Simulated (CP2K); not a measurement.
# C2H6FNSi (SMILES N/C=C(\F)[SiH3]): AM1

Aim: the energy change on altering one bond length of C2H6FNSi at AM1, from 2 runs. 

The results are computed with CP2K 2026.2.

3 further runs of the same task are left out: 1 that didn't finish, 2 set aside as unsound or not needed.

### 1 Starting point

The species is C2H6FNSi (11 atoms), meant as a singlet with charge 0. SMILES: `N/C=C(\F)[SiH3]`. Geometry: relaxed at GFN2-xTB. This is one conformer, not always the lowest.

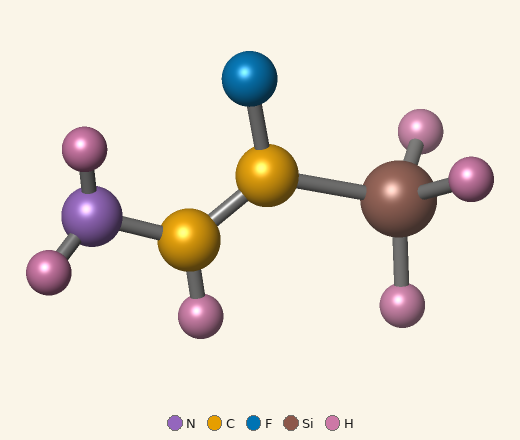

Viewed from a chosen angle; nitrogen purple, carbon amber, fluorine blue, silicon brown, hydrogen pink.

### 2 Energy and gradient at AM1

qs.inp

```
&GLOBAL
  PROJECT_NAME qs
  RUN_TYPE ENERGY_FORCE
  PRINT_LEVEL MEDIUM
&END

&FORCE_EVAL
  METHOD QUICKSTEP
  &DFT
    CHARGE 0
    MULTIPLICITY 1
    ! Quickstep
    &QS
      METHOD AM1
      EPS_DEFAULT 1.0E-10
      &SE
        &COULOMB
          CUTOFF [angstrom] 50
          RC_RANGE [angstrom] 0
        &END
        &EXCHANGE
          CUTOFF [angstrom] 50
          RC_RANGE [angstrom] 0
        &END
      &END
    &END
    &POISSON
      PERIODIC NONE
      POISSON_SOLVER ANALYTIC
    &END
    &SCF
      SCF_GUESS ATOMIC
      EPS_SCF 1.0E-07
      MAX_SCF 100
      ADDED_MOS 2
      &DIAGONALIZATION
        ALGORITHM STANDARD
      &END
      &MIXING
        METHOD DIRECT_P_MIXING
        ALPHA 0.4
      &END
    &END
    &PRINT
      &MOMENTS
        PERIODIC F
        REFERENCE COM
        MAX_MOMENT 1
      &END
      &MO ON
        ENERGIES T
        OCCUPATION_NUMBERS T
        NDIGITS 6
        &EACH
          QS_SCF 0
        &END
        ADD_LAST NUMERIC
      &END
      &HIRSHFELD OFF
      &END
    &END
  &END
  &SUBSYS
    &CELL
      ABC [angstrom] 21 20.8 18.3
      PERIODIC NONE
    &END
    &COORD
      UNIT bohr
      N     -2.9669267     2.9662464    -0.4665545
      C     -1.7441038     0.6798101    -0.3461411
      C      0.7072300     0.3468781     0.1770106
      F      2.0665289     2.4783380     0.8234482
      Si     2.5717283    -2.6633989     0.1306557
      H     -2.0085332     4.4318991     0.2881643
      H     -4.8388705     2.9752415    -0.1339249
      H     -2.8537888    -0.9554266    -0.8462005
      H      0.7931936    -4.6795099    -0.5171047
      H      4.5997824    -2.4916984    -1.7438015
      H      3.6737410    -3.0883983     2.6344483
    &END
    &TOPOLOGY
      &CENTER_COORDINATES
      &END
    &END
  &END
  ! extra output
  &PRINT
    &FORCES ON
    &END
  &END
&END
```

On the command line:

```bash
$ OMP_NUM_THREADS=1 cp2k.psmp -i qs.inp -o qs.out
```

What it wrote:

```text
CP2K| version string:                                       CP2K version 2026.2
[...]
 GLOBAL| Method name                                                        CP2K
[...]
 GLOBAL| Run type                                                   ENERGY_FORCE
[...]
                             - Atoms:                                         11
[...]
                             - Spherical basis functions:                     26
[...]
 Number of electrons:                                                         30
[...]
     1 P_Mix/Diag. 0.40E+00    0.0     0.78303059       -33.7976339689 -3.38E+01
[...]
    20 DIIS/Diag.  0.28E-07    0.0     0.00000005       -40.9486084410 -1.28E-13
  *** SCF run converged in    20 steps ***
  Core-core repulsion energy [eV]:                           2183.85191285937663
  Core Hamiltonian energy [eV]:                             -1783.15157048700712
  Two-electron integral energy [eV]:                        -3029.93729010689276
  Electronic energy [eV]:                                   -3298.12021554045305
  Total energy [eV]:                                        -1114.26830268107665
  Atomic reference energy [eV]:                              1112.50686479421574
  Heat of formation [kcal/mol]:                               -40.61972586116997
[...]
 SE_DIPOLE| Moment [Debye]          2.02276022       0.79053295      -0.54403104
 SE_DIPOLE| Derivative [a.u.]       0.00000000       0.00000000       0.00000000
 ENERGY| Total FORCE_EVAL ( QS ) energy [hartree]            -40.948608441044215
 FORCES| Atomic forces [hartree/bohr]
 FORCES|   Atom     x               y               z               |f|
 FORCES|      1 -1.21634664E-02  1.61710794E-02  2.43547409E-03   2.03810024E-02
 FORCES|      2 -2.28045637E-02  9.35129204E-04 -4.08808369E-03   2.31869580E-02
 FORCES|      3  5.70495768E-02  9.91438267E-04  1.31169850E-02   5.85464982E-02
 FORCES|      4  5.24255045E-03 -1.48065218E-02 -4.35852636E-04   1.57132871E-02
 FORCES|      5 -1.69028429E-02  2.19548018E-02 -2.02092278E-04   2.77084872E-02
 FORCES|      6 -7.55782024E-03 -6.54762927E-03 -4.11029287E-03   1.08114108E-02
 FORCES|      7  1.16899021E-02 -1.41061439E-03 -6.86206212E-04   1.17946819E-02
 FORCES|      8 -1.45107444E-02 -1.57931281E-02 -5.58000353E-03   2.21612508E-02
 FORCES|      9  2.39967645E-03 -3.19046775E-04  4.31743392E-04   2.45899172E-03
 FORCES|     10 -1.52147888E-03 -7.10940252E-04  1.00780584E-03   1.95857260E-03
 FORCES|     11 -9.20789206E-04 -4.64568098E-04 -1.88947713E-03   2.15262633E-03
 FORCES| Sum     4.16333634E-16  2.77555756E-17 -2.08166817E-17
 FORCES| Total atomic force                                       4.17776736E-16
[...]
```

It took 1.1 s on 1 thread of AMD EPYC 7R43 (Zen 3), shared host; peak memory 0.18 GiB.

### 3 The distorted shape at the same level

job.inp

```
&GLOBAL
   PROJECT job
   RUN_TYPE ENERGY_FORCE
   PRINT_LEVEL MEDIUM
&END GLOBAL

&FORCE_EVAL
   METHOD Quickstep
   &DFT
      &QS
         METHOD AM1
         EPS_DEFAULT 1.0E-10
         &SE
            &COULOMB
               CUTOFF [angstrom] 50
               RC_RANGE [angstrom] 0
            &END COULOMB
            &EXCHANGE
               CUTOFF [angstrom] 50
               RC_RANGE [angstrom] 0
            &END EXCHANGE
         &END SE
      &END QS
      ! no periodic images
      &POISSON
         PERIODIC NONE
         POISSON_SOLVER ANALYTIC
      &END POISSON
      ! self-consistent field
      &SCF
         SCF_GUESS ATOMIC
         EPS_SCF 1.0E-07
         MAX_SCF 100
         ADDED_MOS 2
         &DIAGONALIZATION
            ALGORITHM STANDARD
         &END DIAGONALIZATION
         &MIXING
            METHOD DIRECT_P_MIXING
            ALPHA 0.4
         &END MIXING
      &END SCF
      ! extra output
      &PRINT
         &MOMENTS
            PERIODIC F
            REFERENCE COM
            MAX_MOMENT 1
         &END MOMENTS
         &MO ON
            ENERGIES T
            OCCUPATION_NUMBERS T
            NDIGITS 6
            &EACH
               QS_SCF 0
            &END EACH
            ADD_LAST NUMERIC
         &END MO
         &HIRSHFELD OFF
         &END HIRSHFELD
      &END PRINT
   &END DFT
   &SUBSYS
      &CELL
         ABC 21 20.8 18.3
         PERIODIC NONE
      &END CELL
      &COORD
         UNIT bohr
         N     -2.8559544     3.1297739    -0.4165467
         C     -1.6331316     0.8433375    -0.2961333
         C      0.8182023     0.5104056     0.2270185
         F      2.1775012     2.6418655     0.8734560
         Si     2.6827006    -2.4998714     0.1806635
         H     -1.8975609     4.5954265     0.3381722
         H     -4.7278982     3.1387690    -0.0839171
         H     -2.8537888    -0.9554266    -0.8462005
         H      0.9041659    -4.5159825    -0.4670968
         H      4.7107546    -2.3281709    -1.6937937
         H      3.7847132    -2.9248709     2.6844561
      &END COORD
      &TOPOLOGY
         &CENTER_COORDINATES
         &END CENTER_COORDINATES
      &END TOPOLOGY
   &END SUBSYS
   ! extra output
   &PRINT
      &FORCES ON
      &END FORCES
   &END PRINT
&END FORCE_EVAL
```

On the command line:

```bash
$ OMP_NUM_THREADS=1 cp2k.psmp job.inp > job.out
```

What it wrote:

```text
CP2K| version string:                                       CP2K version 2026.2
[...]
 GLOBAL| Method name                                                        CP2K
[...]
 GLOBAL| Run type                                                   ENERGY_FORCE
[...]
                             - Atoms:                                         11
[...]
                             - Spherical basis functions:                     26
[...]
 Number of electrons:                                                         30
[...]
     1 P_Mix/Diag. 0.40E+00    0.0     0.78303290       -33.8419373288 -3.38E+01
[...]
    20 DIIS/Diag.  0.30E-07    0.0     0.00000006       -40.9460066131 -9.24E-14
  *** SCF run converged in    20 steps ***
  Core-core repulsion energy [eV]:                           2177.96196217174656
  Core Hamiltonian energy [eV]:                             -1782.37552649390204
  Two-electron integral energy [eV]:                        -3019.56787804230908
  Electronic energy [eV]:                                   -3292.15946551505613
  Total energy [eV]:                                        -1114.19750334330979
  Atomic reference energy [eV]:                              1112.50686479421574
  Heat of formation [kcal/mol]:                               -38.98705421677401
[...]
 SE_DIPOLE| Moment [Debye]          2.09813805       0.83644843      -0.51792801
 SE_DIPOLE| Derivative [a.u.]       0.00000000       0.00000000       0.00000000
 ENERGY| Total FORCE_EVAL ( QS ) energy [hartree]            -40.946006613142444
 FORCES| Atomic forces [hartree/bohr]
 FORCES|   Atom     x               y               z               |f|
 FORCES|      1 -1.26596628E-02  1.07203749E-02  1.65267957E-03   1.66710782E-02
 FORCES|      2 -5.29705866E-02 -4.19332857E-02 -1.74884183E-02   6.97863043E-02
 FORCES|      3  5.22174034E-02 -2.30459555E-03  1.14850596E-02   5.35151845E-02
 FORCES|      4  5.07298688E-03 -1.44107862E-02 -4.05707050E-04   1.52830152E-02
 FORCES|      5 -1.71514738E-02  2.22871059E-02 -2.02827052E-04   2.81234650E-02
 FORCES|      6 -7.32709848E-03 -6.66951023E-03 -3.95033120E-03   1.06664828E-02
 FORCES|      7  1.18459688E-02 -1.48839150E-03 -7.31428372E-04   1.19614913E-02
 FORCES|      8  2.10268163E-02  3.53551377E-02  1.01030757E-02   4.23578199E-02
 FORCES|      9  2.37382972E-03 -3.20484234E-04  4.24588620E-04   2.43270491E-03
 FORCES|     10 -1.51690426E-03 -7.41068400E-04  1.00994279E-03   1.96727358E-03
 FORCES|     11 -9.11279194E-04 -4.94496781E-04 -1.89663422E-03   2.16152219E-03
 FORCES| Sum    -2.22044605E-16  3.05311332E-16  4.57966998E-16
 FORCES| Total atomic force                                       5.93508708E-16
[...]
```

Run time: 1.2 s. Hardware: 1 thread of AMD EPYC 7R43 (Zen 3), shared host; peak memory 0.18 GiB.

### 4 Outcome

At AM1:

| quantity | value |
| --- | --- |
| first shape: total energy | -40.94861 Eh |
| first shape: dipole moment | 2.24 D |
| first shape: HOMO energy | -8.65 eV |
| first shape: LUMO energy | 0.96 eV |
| first shape: HOMO–LUMO gap | 9.61 eV |
| first shape: heat of formation at this unrelaxed shape | -40.6 kcal/mol |
| first shape: largest force on an atom | 3.011 eV/Å |
| distorted shape: total energy | -40.94601 Eh |
| distorted shape: dipole moment | 2.32 D |
| distorted shape: HOMO energy | -8.62 eV |
| distorted shape: LUMO energy | 1.00 eV |
| distorted shape: HOMO–LUMO gap | 9.62 eV |
| distorted shape: heat of formation at this unrelaxed shape | -39.0 kcal/mol |
| distorted shape: largest force on an atom | 3.589 eV/Å |
| energy change with the C2–H8 bond stretched from 1.079 to 1.187 Å | 0.071 eV |

**Reading.** With the C2–H8 bond stretched from 1.079 to 1.187 Å the energy rises by 0.07 eV (6.8 kJ/mol). The first shape isn't relaxed at this level, so the change isn't measured from a minimum. The largest force (first shape) is 3.01 eV/Å: the shape isn't a stationary point for this species at this level.
